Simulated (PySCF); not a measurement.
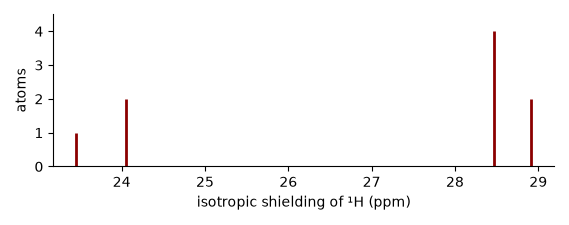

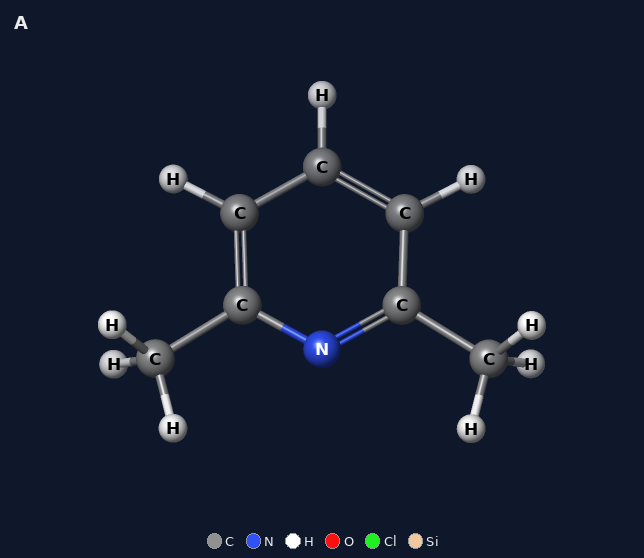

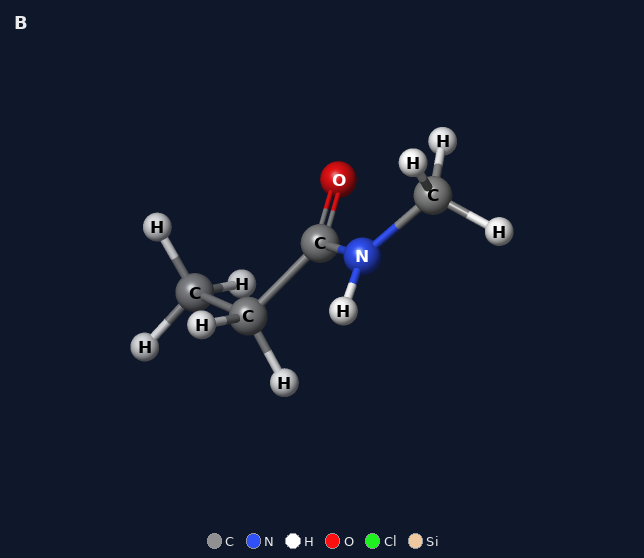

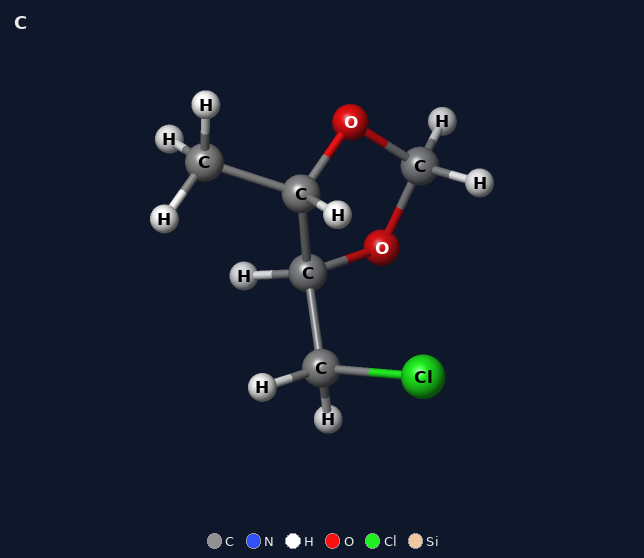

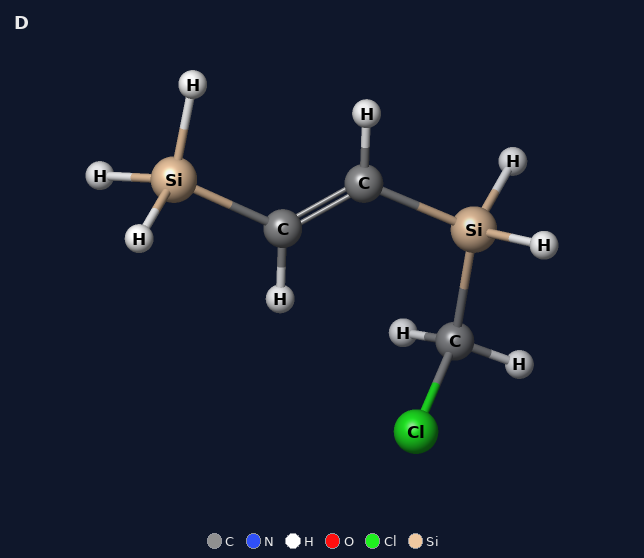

The sticks are computed shieldings of one of the molecules, for one fixed geometry (PBE0-D3(BJ)/def2-SVP) with near-equal lines merged to their mean. Low shielding means a high chemical shift. Method: GIAO PBE0/pcSseg-1 NMR shielding, non-relativistic, IEF-PCM chloroform (PySCF 2.14.0).

> Which molecule gives this pattern?

A, `Cc1cccc(C)n1`. Its 9 H atoms give lines at 23.45, 24.05 (2 atoms), 28.47 (4 atoms), 28.92 (2 atoms) ppm.

Timing: 4 timed runs behind this (PBE0/pcSseg-1 NMR shielding; inputs of 15 to 17 atoms) needed 38 to 80 s of wall time each, on one thread of AMD EPYC or Intel Xeon at 2.5 GHz. The hosts were shared with other jobs, which can slow a run.
